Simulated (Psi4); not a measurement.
SnH2O2: single-point calculation (part 1 of 2)

- system: SnH2O2
- method: r2SCAN/def2-SVP, UKS, dispersion D4, core potentials def2 (Psi4 1.11)

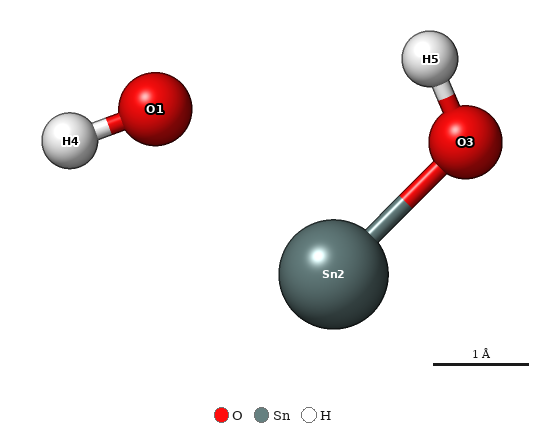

The structure (ball-and-stick view, seen on its broad side; atoms are numbered from 1 in the order of the input). Sticks mark near contacts.

**Input file (input.in)**
```
memory 1600 MB

molecule mol {
  0 1
  O     -1.233467     0.514293    -1.038189
  Sn    -0.153700    -0.943900     0.800900
  O      1.561800     0.002900     0.636100
  H     -2.150367     0.330893    -1.255789
  H      1.527200     0.695100    -0.033300
  units angstrom
  symmetry c1
}

set basis def2-SVP
set reference uks
set guess_mix true

set reference uhf
set stability_analysis follow
set max_attempts 5
energy('scf')
set reference uks
set stability_analysis none
set guess read
set guess_mix false

E = energy('r2scan-d4')
print_variables()
```

Machine: 1 thread of Intel Xeon @ 2.50GHz (Skylake/Cascade Lake), 189 GiB of memory available, shared host.

Launched with:
```bash
psi4 input.in input.out -n 1
```

**The program's output**
```
Psi4 1.11 release

   => Loading Basis Set <=

    Name: DEF2-SVP
    Role: ORBITAL
    Keyword: BASIS

    !!!  WARNING: ECP capability is in beta. Please check occupations closely.  !!!

         ---------------------------------------------------------
                                   SCF
                              UHF Reference
                        1 Threads,   1525 MiB Core
         ---------------------------------------------------------

  ==> Geometry <==

    Molecular point group: c1
    Full point group: C1

    Geometry (in Angstrom), charge = 0, multiplicity = 1:

       Center              X                  Y                   Z               Mass
    ------------   -----------------  -----------------  -----------------  -----------------
         O           -1.143768075899     1.189172955200    -1.611903822824    15.994914619570
         SN          -0.064001075899    -0.269020044800     0.227185177176   119.902201630000
         O            1.651498924101     0.677779955200     0.062385177176    15.994914619570
         H           -2.060668075899     1.005772955200    -1.829503822824     1.007825032230
         H            1.616898924101     1.369979955200    -0.607014822824     1.007825032230

  Running in c1 symmetry.

  Rotational constants: A =      0.29144  B =      0.15722  C =      0.10213 [cm^-1]
  Rotational constants: A =   8737.28352  B =   4713.34208  C =   3061.70191 [MHz]
  Nuclear repulsion =  113.456762341673496

  Charge       = 0
  Multiplicity = 1
  Electrons    = 40
  Nalpha       = 20
  Nbeta        = 20

  ==> Algorithm <==

  SCF Algorithm Type is DF.
  DIIS enabled.
  MOM disabled.
  Fractional occupation disabled.
  Guess Type is SAD.
  Energy threshold   = 1.00e-06
  Density threshold  = 1.00e-06
  Integral threshold = 1.00e-12

  ==> Primary Basis <==

  Basis Set: DEF2-SVP
    Blend: DEF2-SVP
    Number of shells: 28
    Number of basis functions: 64
    Number of Cartesian functions: 68
    Spherical Harmonics?: true
    Max angular momentum: 2

  Core potential: DEF2-SVP
    Number of shells: 4
    Number of ECP primitives: 18
    Number of ECP core electrons: 28
    Max angular momentum: 3

   => Loading Basis Set <=

    Name: (DEF2-SVP AUX)
    Role: JKFIT
    Keyword: DF_BASIS_SCF

  ==> Integral Setup <==

  DFHelper Memory: AOs need 0.015 GiB; user supplied 1.118 GiB.
  SCF_SUBTYPE=INCORE selected. In-core MEM_DF algorithm will be used.
  Using in-core AOs.

  ==> MemDFJK: Density-Fitted J/K Matrices <==

    J tasked:                   Yes
    K tasked:                   Yes
    wK tasked:                   No
    Memory [MiB]:              1144
    Algorithm:                 Core
    Schwarz Cutoff:           1E-12
    Mask sparsity (%):       1.4160
    Fitting Condition:        1E-10

   => Auxiliary Basis Set <=

  Basis Set: (DEF2-SVP AUX)
    Blend: DEF2-UNIVERSAL-JKFIT
    Number of shells: 108
    Number of basis functions: 408
    Number of Cartesian functions: 535
    Spherical Harmonics?: true
    Max angular momentum: 5

  Minimum eigenvalue in the overlap matrix is 3.6513705005E-02.
  Reciprocal condition number of the overlap matrix is 9.4676732110E-03.
    Using symmetric orthogonalization.

  ==> Pre-Iterations <==

  SCF Guess: Superposition of Atomic Densities via on-the-fly atomic UHF (no occupation information).

   -------------------------
    Irrep   Nso     Nmo
   -------------------------
     A         64      64
   -------------------------
    Total      64      64
   -------------------------

  ==> Iterations <==

                           Total Energy        Delta E     RMS |[F,P]|

   @DF-UHF iter SAD:  -361.37470602133010   -3.61375e+02   0.00000e+00
  Mixing beta HOMO/LUMO orbitals (20,21)
   @DF-UHF iter   1:  -363.81938487218611   -2.44468e+00   1.19239e-02 DIIS/ADIIS
   @DF-UHF iter   2:  -363.44435184043266    3.75033e-01   1.68179e-02 DIIS/ADIIS
   @DF-UHF iter   3:  -363.60521868192649   -1.60867e-01   1.67753e-02 DIIS/ADIIS
   @DF-UHF iter   4:  -364.06108855398060   -4.55870e-01   2.08349e-03 DIIS/ADIIS
   @DF-UHF iter   5:  -364.07768858721170   -1.66000e-02   5.31270e-04 DIIS/ADIIS
   @DF-UHF iter   6:  -364.08243437359624   -4.74579e-03   4.01579e-04 DIIS/ADIIS
   @DF-UHF iter   7:  -364.08533514570092   -2.90077e-03   3.18163e-04 DIIS/ADIIS
   @DF-UHF iter   8:  -364.08736384225682   -2.02870e-03   1.67819e-04 DIIS/ADIIS
   @DF-UHF iter   9:  -364.08754823755908   -1.84395e-04   5.38356e-05 DIIS
   @DF-UHF iter  10:  -364.08755564145008   -7.40389e-06   3.30999e-05 DIIS
   @DF-UHF iter  11:  -364.08756475725716   -9.11581e-06   2.15037e-05 DIIS
   @DF-UHF iter  12:  -364.08756692345889   -2.16620e-06   1.19709e-05 DIIS
   @DF-UHF iter  13:  -364.08756867076954   -1.74731e-06   6.24982e-06 DIIS
   @DF-UHF iter  14:  -364.08756955741882   -8.86649e-07   5.62420e-06 DIIS
   @DF-UHF iter  15:  -364.08757061901287   -1.06159e-06   4.72575e-06 DIIS
   @DF-UHF iter  16:  -364.08757340347233   -2.78446e-06   3.13693e-06 DIIS
   @DF-UHF iter  17:  -364.08757502927654   -1.62580e-06   1.37547e-06 DIIS
   @DF-UHF iter  18:  -364.08757524947345   -2.20197e-07   5.88361e-07 DIIS
  Energy and wave function converged.

    Wavefunction stable under totally symmetric rotations.
    Lowest totally symmetric eigenvalue: 0.014988
    Lowest UHF->UHF stability eigenvalues:
       A 0.014988

    Stability analysis over.

  ==> Post-Iterations <==

   @Spin Contamination Metric:   8.744795821E-08
   @S^2 Expected:                0.000000000E+00
   @S^2 Observed:                8.744795821E-08
   @S   Expected:                0.000000000E+00
   @S   Observed:                0.000000000E+00

    Orbital Energies [Eh]
    ---------------------

    Alpha Occupied:

       1A    -20.549708     2A    -20.453127     3A     -5.917263
       4A     -4.108711     5A     -4.103589     6A     -4.099462
       7A     -1.388686     8A     -1.372923     9A     -1.372088
      10A     -1.368420    11A     -1.362673    12A     -1.263725
      13A     -1.153126    14A     -0.677826    15A     -0.577259
      16A     -0.513838    17A     -0.497515    18A     -0.443648
      19A     -0.385412    20A     -0.353890

    Alpha Virtual:

      21A     -0.001401    22A      0.056493    23A      0.108262
      24A      0.228847    25A      0.267436    26A      0.292945
      27A      0.346814    28A      0.373218    29A      0.422436
      30A      0.487497    31A      0.520185    32A      0.523381
      33A      0.584881    34A      0.720708    35A      0.900662
      36A      0.949539    37A      1.264870    38A      1.282298
      39A      1.313666    40A      1.336883    41A      1.370211
      42A      1.438919    43A      1.525362    44A      1.622627
      45A      1.717963    46A      1.782663    47A      1.838980
      48A      1.903756    49A      2.569267    50A      2.657893
      51A      3.021089    52A      3.108557    53A      3.112563
      54A      3.134918    55A      3.345173    56A      3.345679
      57A      3.457865    58A      3.461785    59A      4.115727
      60A      4.221573    61A     14.882231    62A     15.076982
      63A     15.492028    64A     52.261336

    Beta Occupied:

       1A    -20.549707     2A    -20.453117     3A     -5.917263
       4A     -4.108711     5A     -4.103591     6A     -4.099462
       7A     -1.388686     8A     -1.372924     9A     -1.372089
      10A     -1.368420    11A     -1.362674    12A     -1.263725
      13A     -1.153093    14A     -0.677833    15A     -0.577255
      16A     -0.513826    17A     -0.497503    18A     -0.443641
      19A     -0.385406    20A     -0.353834

    Beta Virtual:

      21A     -0.001402    22A      0.056495    23A      0.108261
      24A      0.228847    25A      0.267437    26A      0.292942
      27A      0.346813    28A      0.373210    29A      0.422442
      30A      0.487483    31A      0.520177    32A      0.523386
      33A      0.584877    34A      0.720707    35A      0.900659
      36A      0.949536    37A      1.264874    38A      1.282304
      39A      1.313668    40A      1.336886    41A      1.370223
      42A      1.438923    43A      1.525382    44A      1.622633
      45A      1.717962    46A      1.782659    47A      1.838981
      48A      1.903755    49A      2.569267    50A      2.657899
      51A      3.021089    52A      3.108562    53A      3.112584
      54A      3.134934    55A      3.345176    56A      3.345678
      57A      3.457887    58A      3.461792    59A      4.115728
      60A      4.221584    61A     14.882230    62A     15.076978
      63A     15.492030    64A     52.261336

    Final Occupation by Irrep:
              A
    DOCC [    20 ]
    SOCC [     0 ]
    NA   [    20 ]
    NB   [    20 ]

  @DF-UHF Final Energy:  -364.08757524947345

   => Energetics <=

    Nuclear Repulsion Energy =            113.4567623416734961
    One-Electron Energy =                -811.1629701738008862
    Two-Electron Energy =                 333.6186325826539019
    Total Energy =                       -364.0875752494734456

  UHF NO Occupations:
  HONO-2 :   18  A 2.0000000
  HONO-1 :   19  A 2.0000000
  HONO-0 :   20  A 2.0000000
  LUNO+0 :   21  A 0.0000000
  LUNO+1 :   22  A 0.0000000
  LUNO+2 :   23  A 0.0000000
  LUNO+3 :   24  A 0.0000000

Computation Completed

Properties will be evaluated at   0.000000,   0.000000,   0.000000 [a0]

Properties computed using the SCF density matrix

 Multipole Moments:

 ------------------------------------------------------------------------------------
     Multipole            Electronic (a.u.)      Nuclear  (a.u.)        Total (a.u.)
 ------------------------------------------------------------------------------------

 L = 1.  Multiply by 2.5417464519 to convert [e a0] to [Debye]
 Dipole X            :         -4.4465598            4.1763967           -0.2701630
 Dipole Y            :        -22.7744597           21.5295273           -1.2449324
 Dipole Z            :         19.6468115          -18.5846891            1.0621224
 Magnitude           :                                                    1.6585984

 ------------------------------------------------------------------------------------

	total time  =          9 seconds =       0.15 minutes

   => Loading Basis Set <=

    Name: DEF2-SVP
    Role: ORBITAL
    Keyword: BASIS

    !!!  WARNING: ECP capability is in beta. Please check occupations closely.  !!!

   => R2SCAN-D4(BJ,EEQ)ATM: Empirical Dispersion <=

        a1 =       0.515592
        a2 =       5.773429
       alp =      16.000000
        s6 =       1.000000
        s8 =       0.601875
        s9 =       1.000000
        ga =       3.000000
        gc =       2.000000
        wf =       6.000000

         ---------------------------------------------------------
                                   SCF
                              UKS Reference
                        1 Threads,   1525 MiB Core
         ---------------------------------------------------------

  ==> Geometry <==

    Molecular point group: c1
    Full point group: C1

    Geometry (in Angstrom), charge = 0, multiplicity = 1:

       Center              X                  Y                   Z               Mass
    ------------   -----------------  -----------------  -----------------  -----------------
         O           -1.143768075899     1.189172955200    -1.611903822824    15.994914619570
         SN          -0.064001075899    -0.269020044800     0.227185177176   119.902201630000
         O            1.651498924101     0.677779955200     0.062385177176    15.994914619570
         H           -2.060668075899     1.005772955200    -1.829503822824     1.007825032230
         H            1.616898924101     1.369979955200    -0.607014822824     1.007825032230

  Running in c1 symmetry.
```

Time and hardware: the Psi4 run behind this (5 atoms in its input) took 50 s on one thread of Intel Xeon at 2.5 GHz (Skylake/Cascade Lake). The machine was shared, so the time is rough.
